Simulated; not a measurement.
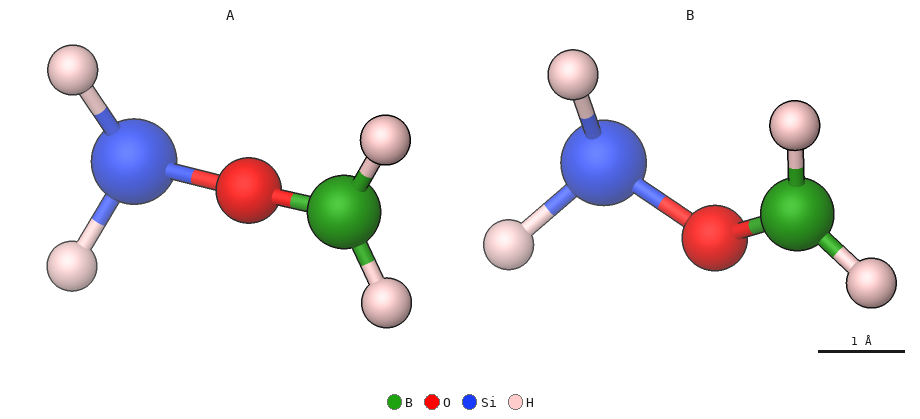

Two geometries of BSiH4O (multiplicity 2), drawn at one scale. One is the start of a relaxation, the other its converged end. A ball-and-stick model, seen at a tilt.

Computed with an electronic-structure code, UKS PBE0-D4/def2-TZVP. Set-up: force threshold 0.005 eV/Å; at most 200 steps.

Question: Which geometry has the lower energy?

Answer: Structure B is the relaxed one. The energy falls by 4.96 kcal/mol in 16 accepted moves (21 points after the start). Largest force component: 0.88 eV/Å at the start, 0.0034 eV/Å at the end. The line search rejected the trial steps at points 2, 3, 6, 12, 20 of the run, counted from 0. The forces were under the threshold at step 18 (counted from 0), but the run went on from there. The atom that moves furthest after the best rigid fit is the O atom (0.64 Å). By element the largest moves are O 0.64 Å, H 0.63 Å, Si 0.12 Å, B 0.10 Å. Some distances before and after: O–Si 1.597 → 1.660 Å, H–Si 1.454 → 1.492 Å, B–O 1.317 → 1.350 Å, B–H 1.180 → 1.198 Å. Among the angles between lasting bonds that change: B–O–Si 178.8° → 131.5°, H–Si–H 117.6° → 111.7°, O–Si–H 109.8° → 107.1°. The run took 71 s on 2 threads of Arm Neoverse V1 (shared host).
